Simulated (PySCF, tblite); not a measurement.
**C6H8N4, a cluster of ions as drawn: infrared bands, interaction energy, NMR shifts and core binding energies**

Wanted: the infrared bands, interaction energy, NMR shifts and core binding energies for `C[NH2+]C` with `N#C[C-](C#N)C#N`.

Computed with tblite 0.8.0 and PySCF 2.14.0; each step states its level. No surroundings beyond the atoms listed, unless a continuum is named. Atoms count from 0, parts from 1.

## 1. Starting point

18 atoms, charge 0, multiplicity 1; geometry: rigid parts in contact. Parts: 1 = atoms 0–10, `C[NH2+]C`, charge 1; 2 = atoms 11–17, `N#C[C-](C#N)C#N`, charge -1.

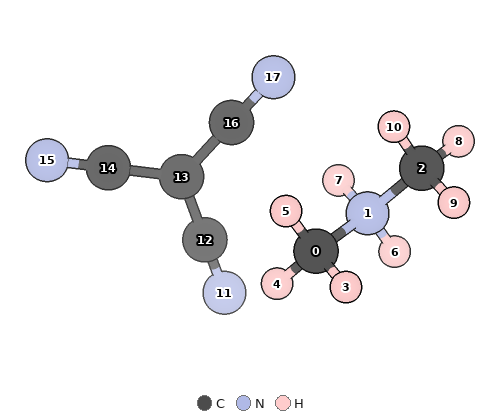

The starting geometry (carbon dark grey, nitrogen light blue, hydrogen pink), atoms numbered.

## 2. Search for minima with GFN2-xTB

What the job is given:

```
{"job": {"kind": "dock", "xc": "GFN2-xTB", "basis": "xTB"}, "charge": 0, "multiplicity": 1, "parts": [{"atoms": "0-10", "charge": 1, "multiplicity": 1}, {"atoms": "11-17", "charge": -1, "multiplicity": 1}]}
C     -1.226387    -0.229755     0.078097
N     -0.011408     0.555568    -0.221914
C      1.234648    -0.177201     0.084146
H     -1.229924    -1.146842    -0.508000
H     -2.120262     0.342992    -0.160168
H     -1.247023    -0.489869     1.134659
H     -0.014499     0.813941    -1.217014
H     -0.031566     1.427612     0.322257
H      2.103657     0.434688    -0.148558
H      1.281092    -1.091988    -0.503716
H      1.261674    -0.439145     1.140212
N     -2.854678     2.768610    -0.519414
C     -2.577592     2.575820     0.588971
C     -2.246457     2.344357     1.912333
C     -3.223300     2.404569     2.890367
N     -4.040332     2.454507     3.710358
C     -0.939635     2.047253     2.256647
N      0.155041     1.798016     2.543069
```

With the program's defaults for keys left out, this is: GFN2-xTB search for minima from random contacts, gas phase.

Command:

```sh
$ OMP_NUM_THREADS=1 python cluster_run.py task.json out
```

One launch serves the whole session: the jobs run in the order shown.

Log:

```text
step      E/eV     max force
  0    -773.44183    1.124
  1    -773.41978    2.897
  2    -773.46930    0.547
  3    -773.47643    1.152
  4    -773.50119    0.697
  5    -773.53709    0.924
  6    -773.54710    1.326
  7    -773.57541    0.509
  8    -773.61246    0.793
  9    -773.65313    0.688
 10    -773.67213    1.001
 11    -773.68802    0.414
 12    -773.70862    0.566
 13    -773.71671    0.545
 14    -773.73356    0.659
 15    -773.74972    0.683
 16    -773.77926    0.638
 17    -773.77686    1.855
 18    -773.81301    1.962
 19    -773.84870    0.883
 20    -773.90076    0.769
 21    -773.96606    1.554
 22    -774.03332    1.066
 23    -774.08424    0.586
 24    -774.13929    1.180
 25    -774.18390    0.928
 26    -774.20869    0.468
 27    -774.22080    0.413
 28    -774.23827    0.632
 29    -774.25839    0.736
 30    -774.28275    0.478
 31    -774.30577    0.410
 32    -774.32537    0.628
 33    -774.34461    0.531
 34    -774.37026    0.597
 35    -774.38986    0.406
 36    -774.41009    0.426
 37    -774.42288    0.455
 38    -774.43678    0.474
 39    -774.44832    0.979
 40    -774.45750    0.598
 41    -774.46630    0.372
 42    -774.47218    0.186
 43    -774.47901    0.229
 44    -774.48485    0.261
 45    -774.48973    0.185
 46    -774.49340    0.220
 47    -774.49687    0.232
 48    -774.50089    0.208
 49    -774.50545    0.315
 50    -774.51199    0.222
 51    -774.51962    0.263
 52    -774.53014    0.325
 53    -774.54075    0.465
 54    -774.54987    0.677
 55    -774.55500    0.317
 56    -774.56057    0.386
 57    -774.56507    0.254
 58    -774.56926    0.151
 59    -774.57095    0.130
 60    -774.57423    0.202
 61    -774.57779    0.234
 62    -774.58227    0.198
 63    -774.58683    0.215
 64    -774.59209    0.180
 65    -774.59784    0.246
 66    -774.60296    0.149
 67    -774.60572    0.173
 68    -774.60706    0.195
 69    -774.60828    0.220
 70    -774.61005    0.184
 71    -774.61169    0.167
 72    -774.61272    0.105
 73    -774.61342    0.092
 74    -774.61399    0.072
 75    -774.61476    0.059
 76    -774.61527    0.058
 77    -774.61628    0.079
 78    -774.61761    0.109
 79    -774.61960    0.176
 80    -774.62190    0.219
 81    -774.62411    0.235
 82    -774.62608    0.197
 83    -774.62798    0.165
 84    -774.62951    0.102
 85    -774.63052    0.135
 86    -774.63139    0.185
 87    -774.63243    0.117
 88    -774.63359    0.094
 89    -774.63470    0.087
 90    -774.63582    0.096
 91    -774.63730    0.104
 92    -774.63961    0.151
 93    -774.64251    0.203
 94    -774.64560    0.235
 95    -774.64887    0.397
 96    -774.65198    0.157
 97    -774.65443    0.574
 98    -774.65858    0.223
 99    -774.66374    0.188
100    -774.66630    0.494
101    -774.66967    0.266
102    -774.67128    0.154
103    -774.67420    0.150
104    -774.67603    0.190
105    -774.67799    0.106
106    -774.67980    0.317
107    -774.68023    0.193
108    -774.68349    0.305
109    -774.68548    0.209
110    -774.68804    0.104
111    -774.68930    0.171
112    -774.69096    0.109
113    -774.69308    0.087
114    -774.69458    0.099
115    -774.69591    0.163
116    -774.69696    0.125
117    -774.69790    0.158
118    -774.69851    0.058
119    -774.69914    0.048
120    -774.69968    0.046
121    -774.69995    0.047
122    -774.70031    0.059
123    -774.70066    0.034
124    -774.70102    0.043
125    -774.70134    0.049
126    -774.70163    0.047
127    -774.70195    0.044
128    -774.70232    0.061
129    -774.70270    0.057
130    -774.70301    0.040
131    -774.70327    0.049
132    -774.70356    0.061
133    -774.70396    0.045
134    -774.70450    0.076
135    -774.70493    0.044
136    -774.70522    0.038
137    -774.70545    0.045
138    -774.70565    0.029
139    -774.70584    0.024
140    -774.70600    0.028
141    -774.70614    0.029
142    -774.70625    0.028
143    -774.70634    0.027
144    -774.70641    0.024
145    -774.70650    0.028
146    -774.70664    0.041
147    -774.70685    0.054
148    -774.70710    0.047
149    -774.70729    0.033
150    -774.70739    0.021
151    -774.70744    0.013

distinct minima (kcal/mol above the lowest): 0.00
binding energy -107.520 kcal/mol
```

Step by step:

```csv
step,energy from step 0 (eV),largest force (eV/Å)
0,0.0000,1.1236
6,-0.1053,1.3256
12,-0.2668,0.5656
18,-0.3712,1.9621
24,-0.6975,1.1793
30,-0.8409,0.4776
36,-0.9683,0.4260
42,-1.0303,0.1857
48,-1.0591,0.2086
54,-1.1080,0.6766
60,-1.1324,0.2024
66,-1.1611,0.1491
72,-1.1709,0.1047
78,-1.1758,0.1089
84,-1.1877,0.1015
90,-1.1940,0.0954
96,-1.2101,0.1567
102,-1.2295,0.1541
108,-1.2417,0.3048
114,-1.2527,0.0992
120,-1.2578,0.0456
126,-1.2598,0.0469
132,-1.2617,0.0614
138,-1.2638,0.0289
144,-1.2646,0.0241
150,-1.2656,0.0202
151,-1.2656,0.0129
```

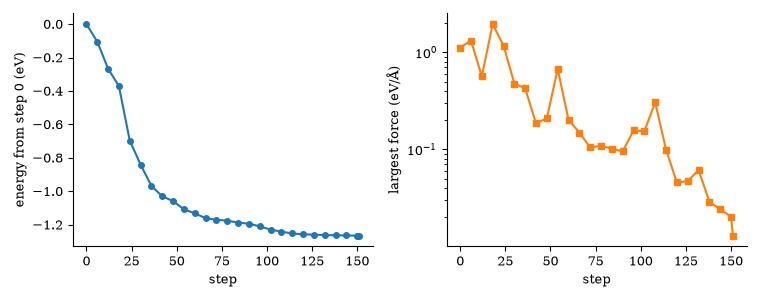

Energy and force, step by step.

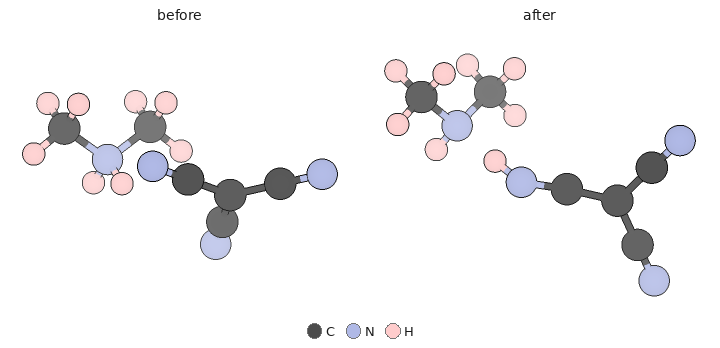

Before and after, at one scale.

Close pairs (by a distance rule), those that changed most:

```csv
bond,before (Å),after (Å),change (Å)
H7–N17,2.259,1.050,-1.209
N1–H7,1.028,1.628,+0.600
C13–C16,1.384,1.332,-0.051
C16–N17,1.159,1.185,+0.026
C13–C14,1.384,1.407,+0.024
C12–C13,1.384,1.407,+0.023
N1–C2,1.478,1.456,-0.021
C0–N1,1.477,1.457,-0.021
```

Bonds of the start that broke: N1–H7.

Bonds that formed: H7–N17.

Contacts between the parts in the structure taken on (a selection, picked against the atoms' radii; other short pairs can be missing):

```csv
atoms,distance (Å),kind (by distance and angle),angle (°)
H7···N17,1.05,bonding distance,–
```

## 3. Harmonic vibrations: GFN2-xTB

What the job is given:

```
{"job": {"kind": "ir", "xc": "GFN2-xTB", "basis": "xTB"}, "charge": 0, "multiplicity": 1, "parts": [{"atoms": "0-10", "charge": 1, "multiplicity": 1}, {"atoms": "11-17", "charge": -1, "multiplicity": 1}]}
C     -0.795600    -0.867189    -0.323866
N      0.313942     0.076261    -0.300788
C      1.512795    -0.478201     0.312604
H     -0.546422    -1.798106    -0.844638
H     -1.649170    -0.404952    -0.816467
H     -1.071906    -1.111518     0.701784
H      0.527947     0.369114    -1.251410
H     -0.159568     1.376414     0.557667
H      2.304053     0.267834     0.283644
H      1.861191    -1.387451    -0.190449
H      1.295519    -0.718942     1.353231
N     -4.102421     4.689007     0.631437
C     -3.484403     3.934991     1.235053
C     -2.735818     3.000211     1.973303
C     -3.233899     2.565496     3.215615
N     -3.647262     2.202249     4.221618
C     -1.600036     2.500617     1.488370
N     -0.515897     2.177295     1.135622
```

Level: GFN2-xTB harmonic vibrations, gas phase.

Log:

```text
mode    cm-1     km/mol
  1      -6.0      0.24
  2      30.7      1.37
  3      32.9      0.62
  4      88.2      0.86
  5     109.6      4.67
  6     118.9      4.44
  7     157.9      7.68
  8     182.4     11.08
  9     219.0      1.45
 10     226.5     25.90
 11     317.0     73.09
 12     358.3      0.36
 13     396.7      4.39
 14     405.6      1.96
 15     415.3     56.98
 16     523.1     26.05
 17     546.4      2.56
 18     550.0      5.33
 19     698.1      7.20
 20     862.5     87.65
 21     964.2     67.56
 22     972.3    114.68
 23    1001.1    120.89
 24    1021.7    111.58
 25    1070.5     11.14
 26    1166.0     13.17
 27    1192.6     21.24
 28    1226.5     45.92
 29    1227.6      7.60
 30    1355.9    155.08
 31    1372.2     17.00
 32    1420.8      2.37
 33    1424.8      0.22
 34    1478.5      1.45
 35    1486.7     11.88
 36    1491.2      7.68
 37    1497.6      5.10
 38    2243.9    988.58
 39    2356.9    541.31
 40    2384.3    514.12
 41    2631.0   4955.35
 42    2930.4     21.60
 43    2937.9     50.93
 44    3016.7      1.66
 45    3019.3     38.98
 46    3032.5     29.14
 47    3039.7     22.47
 48    3343.0      4.08
```

The strongest bands and the atoms that carry them:

```csv
cm⁻¹,km/mol,atoms
1001,120.9,H7 63 %
1356,155.1,"C13 71 %, N17 21 %"
2244,988.6,"C16 64 %, N17 25 %"
2357,541.3,"C14 30 %, C12 30 %, N15 20 %, N11 19 %"
2384,514.1,"C12 29 %, C14 29 %, N11 19 %, N15 18 %"
2631,4955.4,H7 88 %
```

Strongest bands of the parts alone (cm⁻¹, km/mol): part 1: 1305 (82), 1453 (56), 1457 (65); part 2: 494 (61), 2304 (1079), 2304 (1080).

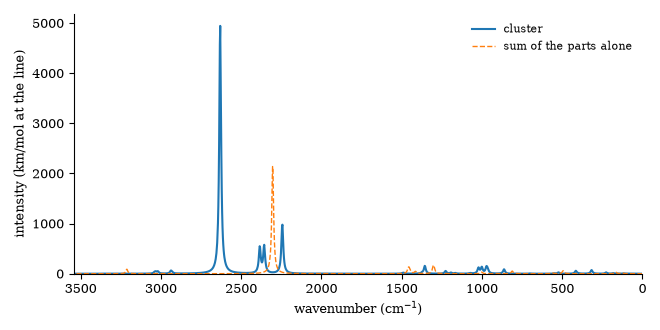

Infrared spectrum, unscaled, lines 14 cm⁻¹ wide, with the parts alone dashed.

On forming the cluster at 298.15 K and 1 atm (harmonic, kcal/mol): zero-point energy -0.64, all enthalpy terms beyond the electronic energy -0.75, −TΔS +10.45. 1 imaginary mode is left out of these sums, so they are rough.

## 4. Interaction energy: PBE0-D3(BJ)/def2-SVP

Settings changed since step 3:

```diff
@@ -1,2 +1,2 @@
-{"job": {"kind": "ir", "xc": "GFN2-xTB", "basis": "xTB"}, "charge": 0, "multiplicity": 1, "parts": [{"atoms": "0-10", "charge": 1, "multiplicity": 1}, {"atoms": "11-17", "charge": -1, "multiplicity": 1}]}
+{"job": {"kind": "inter", "xc": "PBE0", "basis": "def2-SVP", "disp": "d3bj", "pairs": false}, "charge": 0, "multiplicity": 1, "parts": [{"atoms": "0-10", "charge": 1, "multiplicity": 1}, {"atoms": "11-17", "charge": -1, "multiplicity": 1}]}
 C     -0.795600    -0.867189    -0.323866
```

With the program's defaults for keys left out, this is: PBE0-D3(BJ)/def2-SVP interaction energy, counterpoise and uncorrected, gas phase.

Log:

```text
part 1, own basis, geometry of the cluster
coarse grid: 8200 points
cycle   1  E = -135.1253186058  dE =  2.940e-01  |g| = 2.993e-01  |ddm| = 2.858e+00
cycle   2  E = -135.1302573911  dE = -4.939e-03  |g| = 3.210e-01  |ddm| = 6.013e-01
cycle   3  E = -135.1509735612  dE = -2.072e-02  |g| = 7.998e-02  |ddm| = 2.458e-01
cycle   4  E = -135.1525127175  dE = -1.539e-03  |g| = 2.804e-02  |ddm| = 8.803e-02
cycle   5  E = -135.1527408222  dE = -2.281e-04  |g| = 4.295e-03  |ddm| = 2.516e-02
cycle   6  E = -135.1527459668  dE = -5.145e-06  |g| = 6.579e-04  |ddm| = 5.030e-03
final grid: 76384 points
cycle   7  E = -135.1673365067  dE = -1.487e-05  |g| = 7.815e-03  |ddm| = 1.812e-02
cycle   8  E = -135.1673185928  dE =  1.791e-05  |g| = 1.142e-02  |ddm| = 1.502e-02
cycle   9  E = -135.1673517985  dE = -3.321e-05  |g| = 1.832e-03  |ddm| = 9.311e-03
cycle  10  E = -135.1673525558  dE = -7.573e-07  |g| = 1.129e-04  |ddm| = 1.248e-03
cycle  11  E = -135.1673525590  dE = -3.189e-09  |g| = 2.533e-05  |ddm| = 1.374e-04
cycle  12  E = -135.1673525592  dE = -1.858e-10  |g| = 4.053e-06  |ddm| = 2.992e-05
converged SCF energy = -135.1673525592

part 2, own basis, geometry of the cluster
coarse grid: 7536 points
cycle   1  E = -315.9409977700  dE =  1.136e+00  |g| = 6.662e-01  |ddm| = 3.694e+00
cycle   2  E = -315.4343842723  dE =  5.066e-01  |g| = 1.659e+00  |ddm| = 1.933e+00
cycle   3  E = -316.0395407241  dE = -6.052e-01  |g| = 1.090e-01  |ddm| = 1.536e+00
cycle   4  E = -316.0422833562  dE = -2.743e-03  |g| = 5.091e-02  |ddm| = 1.740e-01
cycle   5  E = -316.0426515890  dE = -3.682e-04  |g| = 3.180e-02  |ddm| = 6.003e-02
cycle   6  E = -316.0428745657  dE = -2.230e-04  |g| = 5.162e-03  |ddm| = 2.833e-02
cycle   7  E = -316.0428807400  dE = -6.174e-06  |g| = 6.845e-04  |ddm| = 5.667e-03
final grid: 77808 points
cycle   8  E = -316.0805199998  dE = -1.005e-05  |g| = 3.039e-03  |ddm| = 1.727e-02
cycle   9  E = -316.0805208045  dE = -8.047e-07  |g| = 2.633e-03  |ddm| = 7.602e-03
cycle  10  E = -316.0805221962  dE = -1.392e-06  |g| = 1.121e-03  |ddm| = 3.169e-03
cycle  11  E = -316.0805224778  dE = -2.817e-07  |g| = 2.114e-04  |ddm| = 1.006e-03
cycle  12  E = -316.0805224866  dE = -8.821e-09  |g| = 8.106e-05  |ddm| = 2.508e-04
cycle  13  E = -316.0805224878  dE = -1.115e-09  |g| = 3.756e-05  |ddm| = 9.003e-05
cycle  14  E = -316.0805224881  dE = -3.274e-10  |g| = 3.906e-06  |ddm| = 3.335e-05
converged SCF energy = -316.0805224881

part 1, own basis, relaxed alone
coarse grid: 8200 points
cycle   1  E = -135.2297082667  dE =  3.763e-01  |g| = 2.885e-01  |ddm| = 2.882e+00
cycle   2  E = -135.2292908782  dE =  4.174e-04  |g| = 3.314e-01  |ddm| = 5.738e-01
cycle   3  E = -135.2520455346  dE = -2.275e-02  |g| = 3.304e-02  |ddm| = 2.276e-01
cycle   4  E = -135.2522639531  dE = -2.184e-04  |g| = 6.976e-03  |ddm| = 3.064e-02
cycle   5  E = -135.2522740167  dE = -1.006e-05  |g| = 2.875e-03  |ddm| = 7.937e-03
cycle   6  E = -135.2522760885  dE = -2.072e-06  |g| = 2.121e-04  |ddm| = 2.600e-03
final grid: 76384 points
cycle   7  E = -135.2659499741  dE = -2.456e-05  |g| = 6.871e-03  |ddm| = 1.879e-02
cycle   8  E = -135.2659490307  dE =  9.434e-07  |g| = 7.235e-03  |ddm| = 1.141e-02
cycle   9  E = -135.2659618872  dE = -1.286e-05  |g| = 5.171e-04  |ddm| = 5.852e-03
cycle  10  E = -135.2659619386  dE = -5.143e-08  |g| = 1.502e-04  |ddm| = 4.161e-04
cycle  11  E = -135.2659619431  dE = -4.488e-09  |g| = 1.801e-05  |ddm| = 1.065e-04
cycle  12  E = -135.2659619431  dE = -7.262e-11  |g| = 2.049e-06  |ddm| = 1.762e-05
converged SCF energy = -135.2659619431

part 2, own basis, relaxed alone
coarse grid: 7536 points
cycle   1  E = -315.9476448639  dE =  1.123e+00  |g| = 6.667e-01  |ddm| = 3.684e+00
cycle   2  E = -315.4396990575  dE =  5.079e-01  |g| = 1.661e+00  |ddm| = 1.955e+00
cycle   3  E = -316.0465515411  dE = -6.069e-01  |g| = 1.010e-01  |ddm| = 1.551e+00
cycle   4  E = -316.0492297985  dE = -2.678e-03  |g| = 3.296e-02  |ddm| = 1.666e-01
cycle   5  E = -316.0494767597  dE = -2.470e-04  |g| = 9.452e-03  |ddm| = 4.666e-02
cycle   6  E = -316.0494972664  dE = -2.051e-05  |g| = 8.669e-04  |ddm| = 9.992e-03
cycle   7  E = -316.0494974559  dE = -1.894e-07  |g| = 1.544e-04  |ddm| = 1.508e-03
final grid: 77808 points
cycle   8  E = -316.0872864624  dE = -9.934e-06  |g| = 3.040e-03  |ddm| = 2.005e-02
cycle   9  E = -316.0872870352  dE = -5.728e-07  |g| = 2.897e-03  |ddm| = 7.482e-03
cycle  10  E = -316.0872882081  dE = -1.173e-06  |g| = 1.677e-03  |ddm| = 3.225e-03
cycle  11  E = -316.0872888472  dE = -6.391e-07  |g| = 1.413e-04  |ddm| = 1.497e-03
cycle  12  E = -316.0872888517  dE = -4.432e-09  |g| = 3.744e-05  |ddm| = 1.881e-04
cycle  13  E = -316.0872888518  dE = -1.405e-10  |g| = 2.887e-05  |ddm| = 4.928e-05
converged SCF energy = -316.0872888518

cluster
final grid: 154192 points
cycle   1  E = -451.4385932161  dE = -1.888e-01  |g| = 4.877e-01  |ddm| = 1.736e+00
cycle   2  E = -451.2041021642  dE =  2.345e-01  |g| = 1.107e+00  |ddm| = 1.374e+00
cycle   3  E = -451.4972691732  dE = -2.932e-01  |g| = 1.066e-01  |ddm| = 9.232e-01
cycle   4  E = -451.4978339601  dE = -5.648e-04  |g| = 9.313e-02  |ddm| = 1.724e-01
cycle   5  E = -451.4996941006  dE = -1.860e-03  |g| = 1.667e-02  |ddm| = 8.457e-02
cycle   6  E = -451.4997551231  dE = -6.102e-05  |g| = 5.587e-03  |ddm| = 2.846e-02
cycle   7  E = -451.4997629495  dE = -7.826e-06  |g| = 1.210e-03  |ddm| = 7.811e-03
cycle   8  E = -451.4997633151  dE = -3.656e-07  |g| = 1.898e-04  |ddm| = 1.810e-03
cycle   9  E = -451.4997633271  dE = -1.192e-08  |g| = 8.922e-05  |ddm| = 3.771e-04
cycle  10  E = -451.4997633290  dE = -1.955e-09  |g| = 2.397e-05  |ddm| = 1.076e-04
cycle  11  E = -451.4997633291  dE = -1.305e-10  |g| = 1.296e-05  |ddm| = 4.806e-05
converged SCF energy = -451.4997633291

part 1 in the basis of the cluster
final grid: 154192 points
cycle   1  E = -135.1677210237  dE = -3.814e-04  |g| = 1.615e-03  |ddm| = 1.861e-01
cycle   2  E = -135.1677223386  dE = -1.315e-06  |g| = 2.734e-04  |ddm| = 9.562e-03
cycle   3  E = -135.1677223462  dE = -7.549e-09  |g| = 2.795e-04  |ddm| = 8.642e-04
cycle   4  E = -135.1677223625  dE = -1.639e-08  |g| = 6.253e-05  |ddm| = 2.231e-04
cycle   5  E = -135.1677223634  dE = -8.210e-10  |g| = 2.141e-05  |ddm| = 5.960e-05
converged SCF energy = -135.1677223634

part 2 in the basis of the cluster
final grid: 154192 points
cycle   1  E = -316.0846107462  dE = -4.088e-03  |g| = 1.456e-02  |ddm| = 4.581e-01
cycle   2  E = -316.0845828466  dE =  2.790e-05  |g| = 2.299e-02  |ddm| = 5.015e-02
cycle   3  E = -316.0846996881  dE = -1.168e-04  |g| = 6.375e-03  |ddm| = 2.340e-02
cycle   4  E = -316.0847067463  dE = -7.058e-06  |g| = 3.199e-03  |ddm| = 7.796e-03
cycle   5  E = -316.0847088972  dE = -2.151e-06  |g| = 1.467e-03  |ddm| = 4.113e-03
cycle   6  E = -316.0847093522  dE = -4.550e-07  |g| = 1.887e-04  |ddm| = 1.392e-03
cycle   7  E = -316.0847093613  dE = -9.140e-09  |g| = 1.954e-05  |ddm| = 3.366e-04
cycle   8  E = -316.0847093615  dE = -1.456e-10  |g| = 4.572e-06  |ddm| = 4.170e-05
converged SCF energy = -316.0847093615

Interaction energy (kcal/mol)
  counterpoise     -156.540
  uncorrected      -159.407
  dispersion part    -1.337
  deformation        65.938
  binding           -90.602

Decomposition of the uncorrected value (kcal/mol)
  electrostatic    -121.332
  Pauli             120.112
  orbital          -156.851
  dispersion         -1.337

Charge of each part in the cluster: 0.593 -0.593
```

It took 49 s on 1 thread of Arm Neoverse V2, shared host; peak memory 0.62 GiB.

Contacts at this geometry (a selection, picked against the atoms' radii; other short pairs can be missing):

```csv
atoms,distance (Å),kind (by distance and angle),angle (°)
H7···N17,1.05,bonding distance,–
```

The decomposition goes in steps from the parts' own densities: electrostatics between them unchanged, then the rise on making their orbitals orthogonal (called Pauli here; it holds the exchange-correlation between the parts too, so it can be small or negative at long range), then orbital relaxation, then the dispersion term. Charges of the parts share the cluster's density out in proportion to the parts' own densities.

The SCF energies in the log hold no dispersion term; the tabulated energies do.

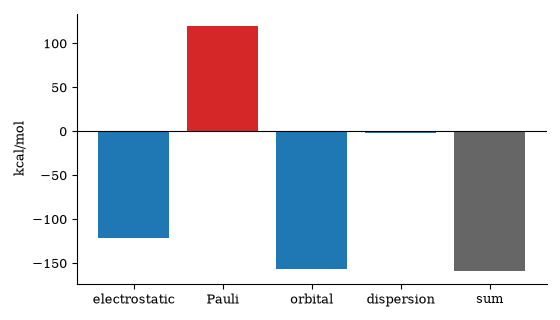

The terms of the uncorrected interaction energy.

The parts:

```csv
part,SMILES,deformation (kcal/mol),HOMO alone (eV),charge in the cluster (e)
1,C[NH2+]C,61.70,-16.62,0.593
2,N#C[C-](C#N)C#N,4.24,-1.71,-0.593
```

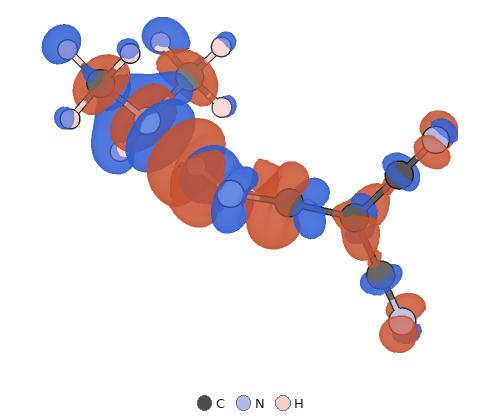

Density of the cluster less that of its parts, at ±0.03 e/Å³ (gain blue, loss red).

At this geometry H7 has moved to N17 of another part (1.05 Å), so this energy is mostly that of cutting a chemical bond between strained fragments, not an intermolecular interaction.

(Part 1 of 4 ends here.)
